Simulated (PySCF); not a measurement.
# C$_{6}$H$_{6}$NO (SMILES [NH]c1cccc(O)c1) (doublet): what the fields show

The calculation's input:

```
{"job": {"kind": "epr", "basis": "pcH-1"}, "charge": 0, "multiplicity": 2}
N     -1.608551    -1.325147     1.481170
C     -0.887839    -0.558383     0.708443
C     -1.333623     0.672964     0.121651
C     -0.498509     1.407662    -0.678534
C      0.799029     0.978991    -0.939426
C      1.268217    -0.220241    -0.380869
O      2.543302    -0.584516    -0.671594
C      0.448840    -0.974093     0.423642
H     -2.548593    -0.967672     1.641064
H     -2.341738     1.005388     0.325633
H     -0.842600     2.333397    -1.116528
H      1.462639     1.550807    -1.567648
H      2.754670    -1.418837    -0.234862
H      0.784076    -1.900792     0.865691
```

Run with:

```sh
OMP_NUM_THREADS=1 python probes_run.py task.json out
```

Geometry: GFN2-xTB.

The calculation used UKS B3LYP, pcH-1 on C H N O, non-relativistic, mean-field spin-orbit, GIAO in PySCF 2.14.0, density-fitted response routines.

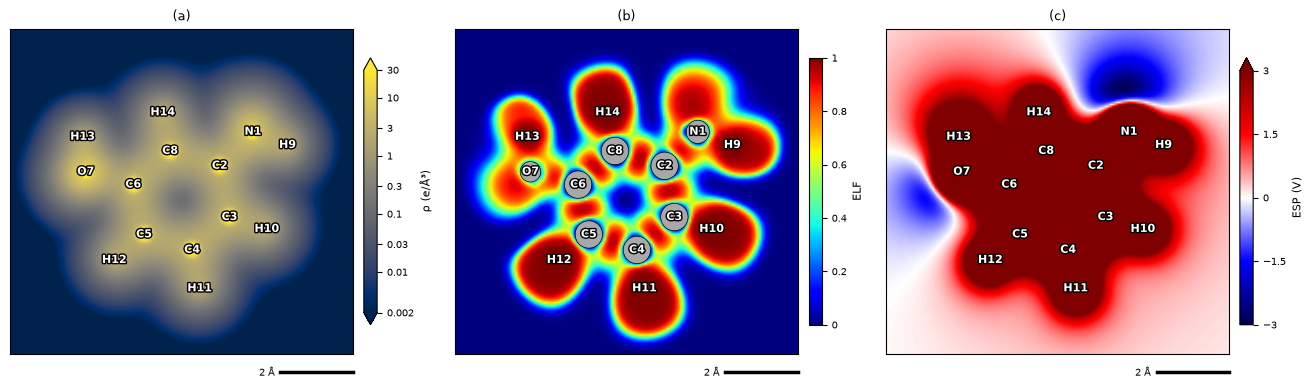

Figure 1. (a) electron density; (b) ELF; (c) electrostatic potential on the molecular plane. Grey discs cover the atomic cores in the ELF map.

What does the map show?

Answer.
- The section cuts through N, C, O and H sites.
- C–N (1.31 Å): the density is about 2.6 e/Å³ at the midpoint; the ELF peaks at about 0.90 between the atoms (a covalent bond).
- C–O (1.36 Å): ρ is about 2.3 e/Å³ halfway, with its minimum of 2 e/Å³ about 0.5 Å from C; the ELF peaks at about 0.90 between the atoms; a polar covalent bond.
- C–C (1.37 Å): ρ is about 2.2 e/Å³ halfway; the ELF peaks at about 0.95 between the atoms: a covalent bond.
- O–H (0.97 Å): ρ is about 3.7 e/Å³ halfway; the ELF climbs to about 1 towards the hydrogen, as it does in any bond to H: a covalent bond by its length.
- C–C (1.43 Å): ρ is about 2 e/Å³ halfway; the ELF peaks at about 0.95 between the atoms, as expected for a covalent bond.
- The ELF also peaks beside O7 and N1, away from the bonds: non-bonding electrons, paired or unpaired.
- In this plane, outside the dense part of the molecule, the potential is most negative (−2.9 V) near N1.

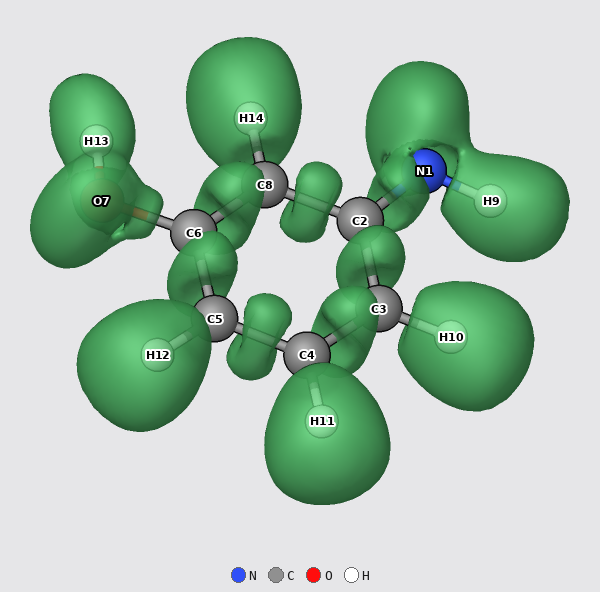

Figure 2. Isosurface of the ELF at 0.75 (green), seen at a tilt. Core shells and regions of very low density are left out.

Identify the bonds, lone pairs and shells in this picture.

Answer. The ELF exceeds this value in six regions between bonded C–C atoms (shared pairs), four regions around hydrogen nuclei, one joined region spread over several atoms (H, N), in which their bonds and any lone pairs are merged and one joined region spread over several atoms (H, O), in which their bonds and any lone pairs are merged.

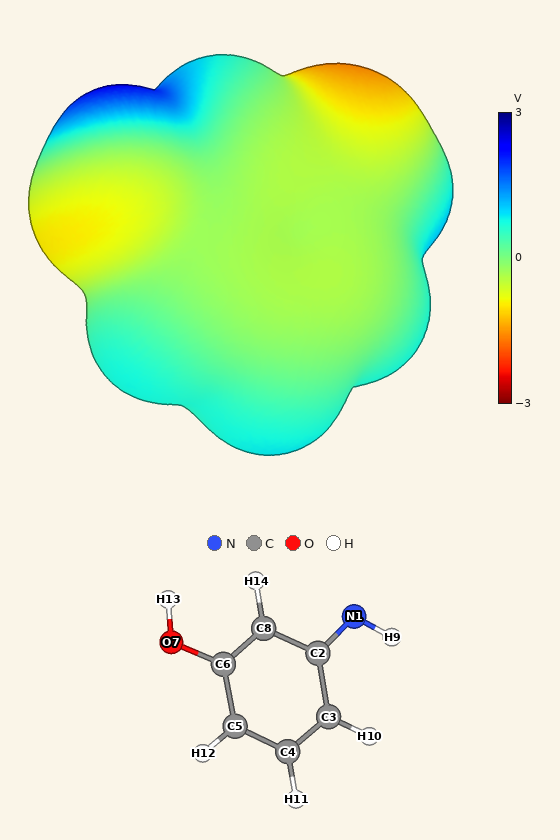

Figure 3. The electrostatic potential painted on the density surface at 0.001 e/bohr³, seen at a tilt; the colour scale runs from red (negative) to blue (positive). The bare structure is drawn below in the same view.

Which sites attract a positive test charge, and which a negative one?

Answer. A positive charge is drawn to the negative regions and a negative charge to the positive ones. The most negative region (about −1.7 V) lies over N1, the most positive (about +2.3 V) over H13. N1 is a likely acceptor of a hydrogen bond.

Timing: the PySCF run behind this (14 atoms in its input) needed 59 s of wall time on one thread of Arm Neoverse V1, with a peak memory of 0.96 GiB. The host was shared, so the time is rough.
